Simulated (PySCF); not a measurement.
**C₅H₈F₃OP: density, localisation and related maps**

```xyz
18

O    -0.3195    2.4871    1.4670
P    -0.2574    1.5053    0.3461
C    -1.7558    0.5389   -0.0658
C    -1.2460   -0.8260   -0.5178
C    -0.1144   -1.2139    0.4389
C     0.8196   -0.0047    0.5984
C     1.9954   -0.0412   -0.3440
F     2.7691   -1.1087   -0.1280
F     2.7593    1.0448   -0.2109
F     1.6019   -0.0982   -1.6271
H     0.1866    2.0214   -0.9077
H    -2.3904    1.0575   -0.7985
H    -2.3202    0.4681    0.8797
H    -2.0472   -1.5802   -0.5251
H    -0.8558   -0.7636   -1.5464
H     0.4372   -2.1029    0.0988
H    -0.5379   -1.4630    1.4243
H     1.2332    0.0873    1.6139
```

Geometry: PBE0-D3(BJ)/def2-SVP.

Level of theory: PBE0/pcSseg-1, SCF density, gas phase, non-relativistic (PySCF).

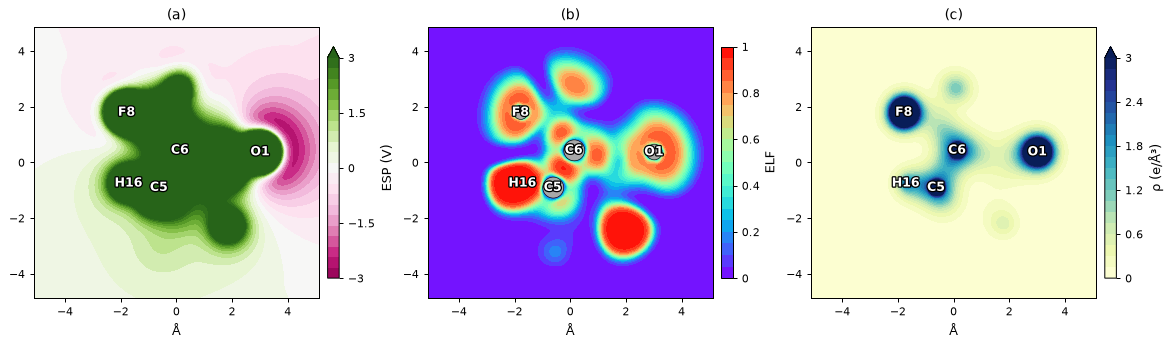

Figure 1. (a) electrostatic potential; (b) ELF; (c) electron density on the plane of atoms C6, C5 and H16. Grey discs cover the atomic cores in the ELF map.

### Interpret the plot.

- The section cuts through O, C, F and H sites.
- C–C (1.54 Å): ρ at the midpoint is about 1.6 e/Å³; the ELF peaks at about 0.95 between the atoms (localised, covalent bonding).
- C–H (1.10 Å): the density is about 2 e/Å³ at the midpoint; the ELF climbs to about 1 towards the hydrogen, as it does in any bond to H; an ordinary covalent bond to hydrogen.
- The ELF also peaks beside O1, F8 and F9, away from the bonds: lone-pair regions.
- In this plane, outside the dense part of the molecule, the potential is most negative (−2.6 V) near O1.

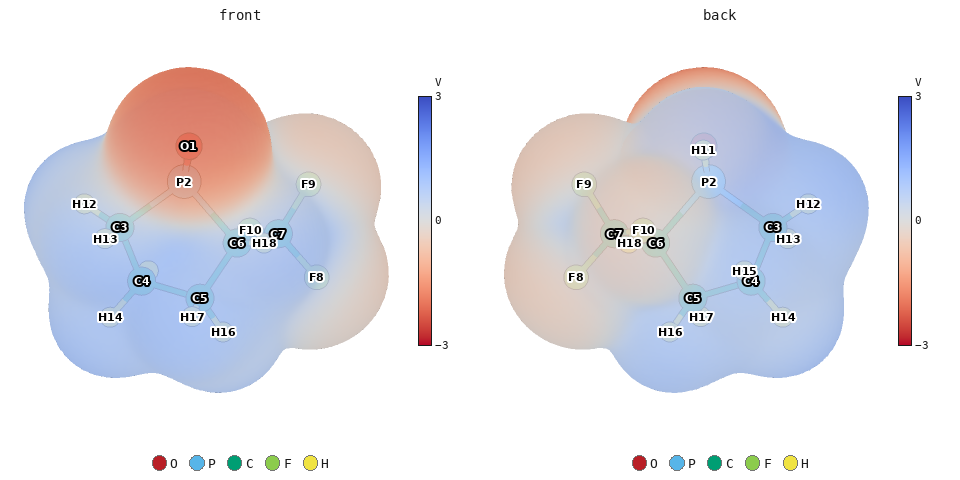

Figure 2. The electrostatic potential painted on the density surface at 0.001 e/bohr³, seen from the front and from behind; red is negative and blue positive.

### Describe the electrostatic potential map.

The most negative region (about −2.0 V) lies over O1, the most positive (about +1.0 V) over P2, C3 and H12. O1 is a likely acceptor of a hydrogen bond.

### How polar is the molecule by this calculation?

Its dipole moment is 4.13 D.

Run time: the PBE0/pcSseg-1 NMR shielding run behind this (18 atoms in its input) took 56 s of wall time on one thread of Arm Neoverse V1, with a peak memory of 1 GiB. The host was shared with other jobs.
